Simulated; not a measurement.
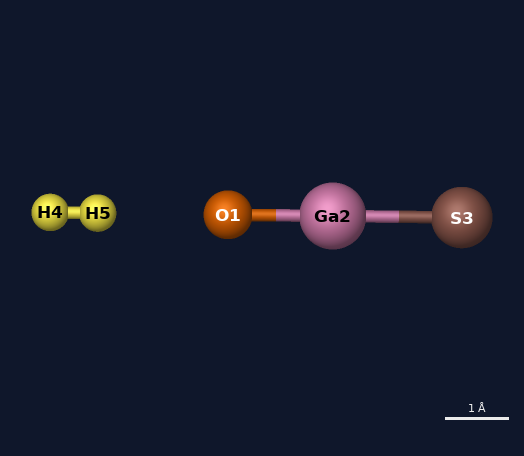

Numbered structure. The species has charge −1 and is a spin singlet. The geometry was computed by an optimisation with PBE0-D4/def2-TZVPD. No frequency run is at hand to confirm it as a minimum.

Give the bond lengths.

| bond | length (Å) |
| --- | --- |
| O1–Ga2 | 1.679 |
| Ga2–S3 | 2.069 |
| H4–H5 | 0.760 |

Time and hardware: the PBE0-D4/def2-TZVPD run behind this (5 atoms in its input) took 33 s on 2 threads of Intel Xeon 6975P-C. The host was shared, and the program was a development build.
